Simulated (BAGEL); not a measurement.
# triplet GaBrF2: levels of theory compared

Wanted: a comparison of 3 runs (UHF/3-21G, ROHF/6-31G*, ROHF/aug-cc-pVDZ) of triplet GaBrF2. 

The results are computed with BAGEL 1.2.2.

### 1 The system as given

The species is GaBrF2 (4 atoms), meant as a triplet with charge 0. As SMILES of the parent species, `[F][Ga]([F])[Br]`. The shape is that of a PBE0-D4/def2-TZVP optimisation. That shape belongs to the parent species and isn't relaxed for this state.

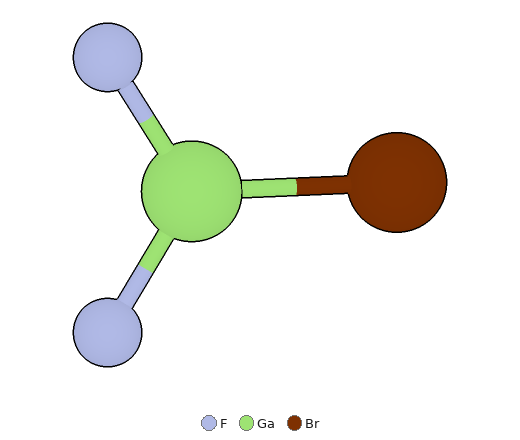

Viewed from a chosen angle; fluorine light blue, gallium green, bromine brown.

### 2 The energy at UHF/3-21G (density fitting with qzvpp-jkfit) (run 1)

The input, hf.json:

```json
{ "bagel" : [

{
  "title" : "molecule",
  "basis" : "3-21g",
  "df_basis" : "qzvpp-jkfit",
  "angstrom" : true,
  "geometry" : [
    { "atom" : "F", "xyz" : [   -0.791100,   -0.453200,    1.527800 ] },
    { "atom" : "Ga", "xyz" : [    0.056900,   -0.066300,    0.069400 ] },
    { "atom" : "F", "xyz" : [    1.694200,   -0.619800,   -0.023200 ] },
    { "atom" : "Br", "xyz" : [   -0.904500,    1.079000,   -1.594200 ] }
  ]
},
{ "title" : "uhf", "nopen" : 2 },
{ "title" : "print", "file" : "orbitals.molden", "orbitals" : true }

]}
```

Run with:

```bash
$ BAGEL_NUM_THREADS=1 BAGEL hf.json > hf.out
```

What it wrote:

```text
* using 1 threads per process

  ===============================================================
  ===============================================================

  *** Geometry ***

  { "atom" : "F", "xyz" : [     -1.494962,     -0.856424,      2.887124 ] },
  { "atom" : "Ga", "xyz" : [      0.107525,     -0.125289,      0.131147 ] },
  { "atom" : "F", "xyz" : [      3.201574,     -1.171252,     -0.043842 ] },
  { "atom" : "Br", "xyz" : [     -1.709257,      2.039014,     -3.012601 ] },

  Number of auxiliary basis functions:      686

  Since a DF basis is specified, we compute 2- and 3-index integrals:
    o Being stored without compression. Storage requirement is 0.021 GB

  Number of basis functions:       62
  Number of electrons      :       84

    * METHOD: MOLECULE                             0.42

  *** Open-shell HF ***

  === Nuclear Repulsion ===
   537.7013452244

      * DIIS with orbital gradients will be used.

  === UHF iteration (3-21g) ===
      0      -4671.39526559          0.05061168           0.27
      1      -4671.55315101          0.03551775           0.26
      2      -4671.61167872          0.02189338           0.26
[... 13 lines of this table left out ...]
     16      -4671.64594136          0.00000001           0.26
    * SCF iteration converged.

    * S^2 (UHF) is 2.0057

    * Permanent dipole moment:
           (    1.018313,    -1.212684,     1.762078) a.u.

    * METHOD: UHF                                  4.74

    * METHOD: PRINT                                0.01

  ===============================================================
```

Wall time 5.4 s (1 thread of Arm Neoverse V1, shared host); peak memory 0.14 GiB.

### 3 The energy at ROHF/6-31G(d) (density fitting with qzvpp-jkfit, spherical functions) (run 2)

The input, job.json:

```json
{ "bagel" : [

{
  "title" : "molecule",
  "basis" : "6-31gs.json",
  "df_basis" : "qzvpp-jkfit",
  "angstrom" : true,
  "geometry" : [
    { "atom" : "F", "xyz" : [   -0.791100,   -0.453200,    1.527800 ] },
    { "atom" : "Ga", "xyz" : [    0.056900,   -0.066300,    0.069400 ] },
    { "atom" : "F", "xyz" : [    1.694200,   -0.619800,   -0.023200 ] },
    { "atom" : "Br", "xyz" : [   -0.904500,    1.079000,   -1.594200 ] }
  ]
},
{ "title" : "rohf", "nopen" : 2 },
{ "title" : "print", "file" : "orbitals.molden", "orbitals" : true }

]}
```

The basis set 6-31G* is read from a file made from the Basis Set Exchange's data (not shown).

Run with:

```bash
$ BAGEL_NUM_THREADS=1 BAGEL job.json > job.out
```

What it wrote:

```text
* using 1 threads per process

  ===============================================================
  ===============================================================

  *** Geometry ***

  { "atom" : "F", "xyz" : [     -1.494962,     -0.856424,      2.887124 ] },
  { "atom" : "Ga", "xyz" : [      0.107525,     -0.125289,      0.131147 ] },
  { "atom" : "F", "xyz" : [      3.201574,     -1.171252,     -0.043842 ] },
  { "atom" : "Br", "xyz" : [     -1.709257,      2.039014,     -3.012601 ] },

  Number of auxiliary basis functions:      686

  Since a DF basis is specified, we compute 2- and 3-index integrals:
    o Being stored without compression. Storage requirement is 0.046 GB

  Number of basis functions:       92
  Number of electrons      :       84

    * METHOD: MOLECULE                             0.60

  *** Open-shell HF ***

  === Nuclear Repulsion ===
   537.7013452244

      * DIIS with orbital gradients will be used.

  === ROHF iteration (6-31gs.json) ===
      0      -4693.55863246          0.03958005           0.42
      1      -4693.70410804          0.03182868           0.41
      2      -4693.78768053          0.02196375           0.41
[... 16 lines of this table left out ...]
     19      -4693.86442800          0.00000000           0.42
    * SCF iteration converged.

    * S^2 (ROHF) is 2.0000

    * Permanent dipole moment:
           (    1.045961,    -1.245434,     1.809905) a.u.

    * METHOD: ROHF                                 8.75

    * METHOD: PRINT                                0.02

  ===============================================================
```

Wall time 9.6 s (1 thread of Arm Neoverse V1, shared host); peak memory 0.2 GiB.

### 4 A single-point energy at ROHF/aug-cc-pVDZ (density fitting with qzvpp-jkfit) (run 3)

The input, input.json:

```json
{ "bagel" : [

{
  "title" : "molecule",
  "basis" : "aug-cc-pvdz.json",
  "df_basis" : "qzvpp-jkfit",
  "angstrom" : true,
  "geometry" : [
    { "atom" : "F", "xyz" : [      -0.791100,      -0.453200,       1.527800 ] },
    { "atom" : "Ga", "xyz" : [       0.056900,      -0.066300,       0.069400 ] },
    { "atom" : "F", "xyz" : [       1.694200,      -0.619800,      -0.023200 ] },
    { "atom" : "Br", "xyz" : [      -0.904500,       1.079000,      -1.594200 ] }
  ]
},

{
  "title" : "rohf",
  "charge" : 0,
  "nopen" : 2
},

{
  "title" : "print",
  "file" : "orbitals.molden",
  "orbitals" : true
}

]}
```

The basis set aug-cc-pVDZ is read from a file made from the Basis Set Exchange's data (not shown).

Run with:

```bash
$ BAGEL_NUM_THREADS=1 BAGEL input.json > input.out
```

What it wrote:

```text
* using 1 threads per process

  ===============================================================
  ===============================================================

  *** Geometry ***

  { "atom" : "F", "xyz" : [     -1.494962,     -0.856424,      2.887124 ] },
  { "atom" : "Ga", "xyz" : [      0.107525,     -0.125289,      0.131147 ] },
  { "atom" : "F", "xyz" : [      3.201574,     -1.171252,     -0.043842 ] },
  { "atom" : "Br", "xyz" : [     -1.709257,      2.039014,     -3.012601 ] },

  Number of auxiliary basis functions:      686

  Since a DF basis is specified, we compute 2- and 3-index integrals:
    o Being stored without compression. Storage requirement is 0.076 GB

  Number of basis functions:      118
  Number of electrons      :       84

    * METHOD: MOLECULE                             0.65

  *** Open-shell HF ***

  === Nuclear Repulsion ===
   537.7013452244

      * DIIS with orbital gradients will be used.

  === ROHF iteration (aug-cc-pvdz.json) ===
      0      -4693.98322050          0.03349761           0.58
      1      -4694.13132610          0.03516762           0.57
      2      -4694.28593623          0.02088288           0.57
[... 16 lines of this table left out ...]
     19      -4694.44265931          0.00000001           0.56
    * SCF iteration converged.

    * S^2 (ROHF) is 2.0000

    * Permanent dipole moment:
           (    1.037697,    -1.235421,     1.795587) a.u.

    * METHOD: ROHF                                11.81

    * METHOD: PRINT                                0.03

  ===============================================================
```

Run time: 13 s. Hardware: 1 thread of Arm Neoverse V1, shared host; peak memory 0.26 GiB.

### 5 Overview of the runs

```tsv
run	level	energy (Eh)	dipole moment (D)	⟨S²⟩	wall time
1	UHF/3-21G (density fitting with qzvpp-jkfit)	-4671.645941	6.02	2.006	5.4 s
2	ROHF/6-31G* (density fitting with qzvpp-jkfit, spherical functions)	-4693.864428	6.18	2.000	9.6 s
3	ROHF/aug-cc-pVDZ (density fitting with qzvpp-jkfit)	-4694.442659	6.14	2.000	13 s
```

### 6 Results

| quantity | value |
| --- | --- |
| run 3: total energy | -4694.44266 Eh |
| run 3: dipole moment | 6.14 D |
| run 3: ⟨S²⟩ | 2.000 |

What this shows: The dipole moment (its size) runs from 6.02 D (UHF/3-21G) to 6.18 D (ROHF/6-31G*). The two ends differ in method and basis. All runs together took 28 s, the longest 13 s.
